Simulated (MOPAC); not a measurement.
**PM6-ORG run of C4H7F (SMILES FC1CCC1)**

Aim: the adiabatic ionisation energy of C4H7F at PM6-ORG, from 2 runs. 

Program for the calculation: MOPAC 23.2.5.

7 further runs of the same task are left out: 7 set aside as unsound or not needed.

## 1. The system as given

C4H7F has 12 atoms, charge 0, and is taken as a singlet. As SMILES, `FC1CCC1`. All atoms were displaced at random from a relaxed shape. The run starts from this shape.

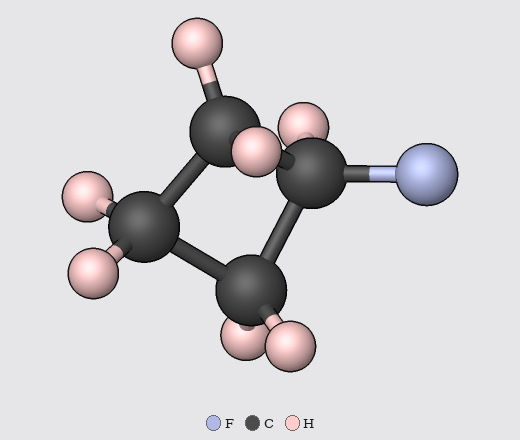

Viewed from a chosen angle; fluorine light blue, carbon dark grey, hydrogen pink.

## 2. A geometry optimisation at PM6-ORG

Input file c4h7f.mop:

```
BONDS CHARGE=0 DISP CYCLES=300 GRADIENTS GNORM=0.05 PM6-ORG AUX(PRECISION=6) T=10M THREADS=1
job C4H7F
FC1CCC1
F     -1.637946 +1    -1.088317 +1    -1.056279 +1
C     -0.939028 +1    -0.398427 +1    -0.095393 +1
C      0.429888 +1    -0.967282 +1     0.287372 +1
C      0.898239 +1     0.511062 +1     0.413834 +1
C     -0.280071 +1     0.915470 +1    -0.484764 +1
H     -1.583900 +1    -0.295085 +1     0.782255 +1
H      0.490682 +1    -1.641144 +1     1.140261 +1
H      0.869272 +1    -1.440661 +1    -0.600527 +1
H      0.780507 +1     0.874453 +1     1.437644 +1
H      1.905833 +1     0.737731 +1     0.063432 +1
H      0.010439 +1     0.883443 +1    -1.531649 +1
H     -0.805100 +1     1.829746 +1    -0.277286 +1
```

Command:

```sh
mopac c4h7f.mop
```

c4h7f.out:

```text
MOPAC v23.2.5
PM6-ORG CALCULATION RESULTS
[...]
 *  GNORM      - EXIT WHEN GRADIENT NORM DROPS BELOW 0.050
[...]
           Empirical Formula: C4 H7 F  =    12 atoms
      MOLECULAR POINT GROUP   :   Cs
[...]
 CYCLE:     1 TIME:   0.000 TIME LEFT: 10.00M  GRAD.:    61.272 HEAT: -47.30256
[...]
 CYCLE:    35 TIME:   0.000 TIME LEFT: 10.00M  GRAD.:     0.034 HEAT: -56.53512
[...]
     SCF FIELD WAS ACHIEVED
[...]
                              SUM =        -56.53512 KCAL/MOL = FINAL HEAT OF FORMATION
          TOTAL ENERGY            =      -1049.51634 EV
          ELECTRONIC ENERGY       =      -3477.15393 EV
          CORE-CORE REPULSION     =       2427.63759 EV
          COSMO AREA              =        111.81 SQUARE ANGSTROMS
          COSMO VOLUME            =         98.02 CUBIC ANGSTROMS
          GRADIENT NORM           =          0.03379          =       0.00975 PER ATOM
          IONIZATION POTENTIAL    =         11.913088 EV
          HOMO LUMO ENERGIES (EV) =        -11.913  2.392
          NO. OF FILLED LEVELS    =         15
          MOLECULAR WEIGHT        =         74.0977         POINT GROUP:  Cs
[...]
                             CARTESIAN COORDINATES
   1    F       -1.369948623    -1.046278765    -1.240492865
   2    C       -1.007638315    -0.432047130    -0.079177155
   3    C        0.348502845    -0.955922587     0.448041534
   4    C        0.968448928     0.447267549     0.217698680
   5    C       -0.386483184     0.960643071    -0.336258954
   6    H       -1.884300551    -0.501520699     0.572333924
   7    H        0.342018271    -1.301951834     1.487115281
   8    H        0.789896755    -1.761144769    -0.152262627
   9    H        1.314952784     0.951961857     1.126128182
  10    H        1.796365725     0.471190493    -0.499570594
  11    H       -0.370365300     1.264398457    -1.390336889
  12    H       -0.841602588     1.784164576     0.224306636
[...]
              NET ATOMIC CHARGES AND DIPOLE CONTRIBUTIONS
  ATOM NO.   TYPE          CHARGE      No. of ELECS.   s-Pop       p-Pop
    1          F          -0.282066        7.2821     1.97895     5.30311
    2          C           0.234596        3.7654     1.05140     2.71401
    3          C          -0.148525        4.1485     1.01832     3.13021
    4          C          -0.080228        4.0802     1.00462     3.07560
    5          C          -0.148535        4.1485     1.01832     3.13021
    6          H           0.044227        0.9558     0.95577
    7          H           0.062390        0.9376     0.93761
    8          H           0.073923        0.9261     0.92608
    9          H           0.051975        0.9480     0.94803
   10          H           0.055925        0.9441     0.94408
   11          H           0.073925        0.9261     0.92607
   12          H           0.062394        0.9376     0.93761
 DIPOLE           X         Y         Z       TOTAL
 POINT-CHG.     0.784     0.981     1.661     2.083
 HYBRID        -0.045    -0.125    -0.264     0.296
 SUM            0.740     0.855     1.397     1.797
[...]
 * JOB ENDED NORMALLY *
[...]
```

Run time: 0.1 s. Hardware: 1 thread of Arm Neoverse V1, shared host.

Steps, from the record of the run:

```csv
step,energy from the first frame kept (eV),largest force (eV/Å)
0,0.0000,1.6610
2,-0.0617,1.2626
4,-0.0971,1.4589
6,-0.1587,0.4274
8,-0.1886,0.4114
10,-0.2285,0.5123
12,-0.2654,0.5005
14,-0.3084,0.3237
16,-0.3564,0.5669
18,-0.3888,0.2169
20,-0.3963,0.1357
22,-0.3988,0.0939
24,-0.4001,0.0324
26,-0.4003,0.0169
28,-0.4004,0.0059
30,-0.4004,0.0032
32,-0.4004,0.0022
34,-0.4004,0.0008
```

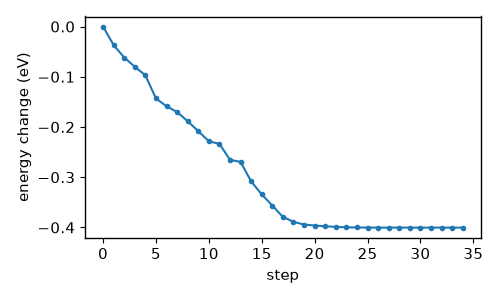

Energy along the run.

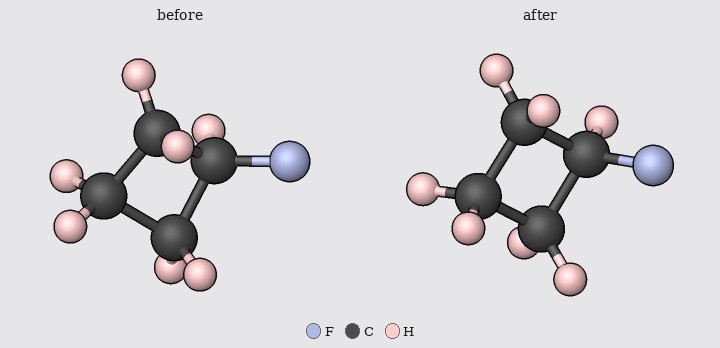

Before and after, at one scale.

After the run. Bond lengths: F1–C2 1.363 Å, C2–C3 1.546 Å, C3–C4 1.551 Å, C2–C5 1.546 Å, C4–C5 1.551 Å, C2–H6 1.094 Å, C3–H7 1.095 Å, C3–H8 1.097 Å, C4–H9 1.095 Å, C4–H10 1.096 Å, C5–H11 1.097 Å, C5–H12 1.095 Å. Some angles: F1–C2–C3 111.8°, F1–C2–C5 111.8°, C3–C2–C5 90.5°, C2–C3–C4 89.6°, C3–C4–C5 90.2°, C2–C5–C4 89.6°, F1–C2–H6 105.4°, C3–C2–H6 118.6°, C5–C2–H6 118.5°, C2–C3–H7 115.2°.

## 3. The doublet cation: a structure relaxation at PM6-ORG

Input file run.mop:

```
DOUBLET DISP GNORM=0.05 UHF CHARGE=1 CYCLES=300 PM6-ORG AUX(PRECISION=6) THREADS=1
optimise of C4H7F

F     -1.369949 +1    -1.046279 +1    -1.240493 +1
C     -1.007638 +1    -0.432047 +1    -0.079177 +1
C      0.348503 +1    -0.955923 +1     0.448042 +1
C      0.968449 +1     0.447268 +1     0.217699 +1
C     -0.386483 +1     0.960643 +1    -0.336259 +1
H     -1.884301 +1    -0.501521 +1     0.572334 +1
H      0.342018 +1    -1.301952 +1     1.487115 +1
H      0.789897 +1    -1.761145 +1    -0.152263 +1
H      1.314953 +1     0.951962 +1     1.126128 +1
H      1.796366 +1     0.471190 +1    -0.499571 +1
H     -0.370365 +1     1.264398 +1    -1.390337 +1
H     -0.841603 +1     1.784165 +1     0.224307 +1
```

Command:

```sh
mopac run.mop
```

run.out (excerpt; [...] marks lines left out):

```text
MOPAC v23.2.5
PM6-ORG CALCULATION RESULTS
[...]
 *  GNORM      - EXIT WHEN GRADIENT NORM DROPS BELOW 0.050
[...]
           Empirical Formula: C4 H7 F  =    12 atoms
      MOLECULAR POINT GROUP   :   Cs
[...]
 CYCLE:     1 TIME:   0.008 TIME LEFT:  2.00D  GRAD.:   130.907 HEAT:  211.1633
[...]
 CYCLE:    60 TIME:   0.000 TIME LEFT:  2.00D  GRAD.:     0.039 HEAT:  181.2081
[...]
     SCF FIELD WAS ACHIEVED
[...]
                              SUM =        181.20810 KCAL/MOL = FINAL HEAT OF FORMATION
          TOTAL ENERGY            =      -1039.14025 EV
          ELECTRONIC ENERGY       =      -3413.75858 EV
          CORE-CORE REPULSION     =       2374.61833 EV
          COSMO AREA              =        113.68 SQUARE ANGSTROMS
          COSMO VOLUME            =        100.77 CUBIC ANGSTROMS
          GRADIENT NORM           =          0.03876          =       0.01119 PER ATOM
          IONIZATION POTENTIAL    =         16.315569 EV
          ALPHA SOMO LUMO (EV)    =        -16.316 -7.218
          BETA  SOMO LUMO (EV)    =        -18.047 -7.908
          NO. OF ALPHA ELECTRONS  =         15
          NO. OF BETA  ELECTRONS  =         14
          MOLECULAR WEIGHT        =         74.0977         POINT GROUP:  C1
[...]
                             CARTESIAN COORDINATES
[...]
              NET ATOMIC CHARGES AND DIPOLE CONTRIBUTIONS
  ATOM NO.   TYPE          CHARGE      No. of ELECS.   s-Pop       p-Pop
    1          F          -0.077415        7.0774     1.97518     5.10223
    2          C           0.445170        3.5548     1.14887     2.40596
    3          C           0.082845        3.9172     1.11699     2.80016
    4          C          -0.108214        4.1082     1.00782     3.10039
    5          C          -0.168659        4.1687     1.02274     3.14592
    6          H           0.108137        0.8919     0.89186
    7          H           0.096162        0.9038     0.90384
    8          H           0.099897        0.9001     0.90010
    9          H           0.119640        0.8804     0.88036
   10          H           0.124546        0.8755     0.87545
   11          H           0.138038        0.8620     0.86196
   12          H           0.139853        0.8601     0.86015
 DIPOLE           X         Y         Z       TOTAL
[...]
                    (S**2)  =    0.755078
[...]
 * JOB ENDED NORMALLY *
[...]
```

Wall time 0.2 s (1 thread of Arm Neoverse V1, shared host).

The path in brief:

```csv
step,energy from the first frame kept (eV),largest force (eV/Å)
0,0.0000,3.7645
3,-0.3611,2.2492
6,-0.8293,2.7056
9,-1.1509,1.7462
12,-1.2541,0.3360
15,-1.2890,0.2879
18,-1.2958,0.0844
21,-1.2970,0.0477
24,-1.2978,0.0250
27,-1.2981,0.0161
30,-1.2983,0.0073
33,-1.2984,0.0074
36,-1.2984,0.0105
39,-1.2986,0.0203
42,-1.2988,0.0329
45,-1.2989,0.0122
48,-1.2990,0.0045
51,-1.2990,0.0100
54,-1.2990,0.0016
57,-1.2990,0.0011
59,-1.2990,0.0008
```

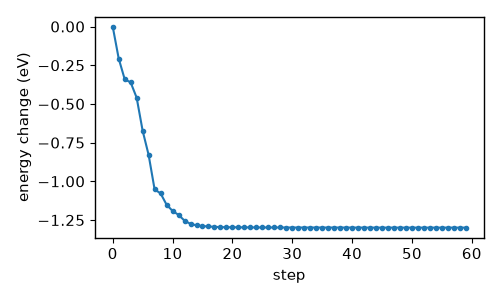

Energy along the run.

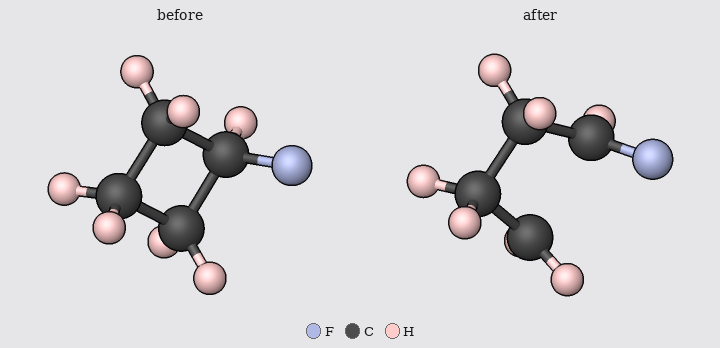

Before and after, at one scale.

After the run. Bond lengths: F1–C2 1.293 Å, C3–C4 1.490 Å, C2–C5 1.490 Å, C4–C5 1.557 Å, C2–H6 1.094 Å, C3–H7 1.093 Å, C3–H8 1.094 Å, C4–H9 1.108 Å, C4–H10 1.109 Å, C5–H11 1.111 Å, C5–H12 1.111 Å. Some angles: F1–C2–C5 118.2°, C3–C4–C5 100.4°, C2–C5–C4 100.5°, F1–C2–H6 113.1°, C5–C2–H6 127.0°, C3–C4–H9 113.3°, C3–C4–H10 113.0°, C5–C4–H9 111.9°, C5–C4–H10 111.5°, C4–C3–H7 120.3°. A long bond or contact: C2–C3 2.099 Å.

## 4. Outcome

At PM6-ORG:

| quantity | value |
| --- | --- |
| run 1, PM6-ORG: total energy at the end | -38.56901 Eh |
| run 1, PM6-ORG: dipole moment | 1.80 D |
| run 1, PM6-ORG: HOMO energy | -11.91 eV |
| run 1, PM6-ORG: LUMO energy | 2.39 eV |
| run 1, PM6-ORG: HOMO–LUMO gap | 14.30 eV |
| run 1, PM6-ORG: dispersion energy | -74.95 kJ/mol |
| run 1, PM6-ORG: heat of formation | -56.5 kcal/mol |
| doublet cation: total energy at the end | -38.18770 Eh |
| doublet cation: HOMO energy (over α and β) | -16.32 eV |
| doublet cation: LUMO energy (over α and β) | -7.91 eV |
| doublet cation: dispersion energy | -77.48 kJ/mol |
| doublet cation: heat of formation | 181.2 kcal/mol |
| doublet cation: ⟨S²⟩ | 0.755 |
| adiabatic ionisation energy (to the doublet cation, no zero-point term) | 10.310 eV |

In words: The adiabatic ionisation energy (to the doublet cation, no zero-point term) is 10.31 eV (238 kcal/mol). The second species lost a bond as it relaxed, so this leads to another structure. The optimisation (run 1, PM6-ORG) took 34 steps and changed the energy by -0.400 eV. The optimisation (doublet cation) took 59 steps and changed the energy by -1.299 eV.
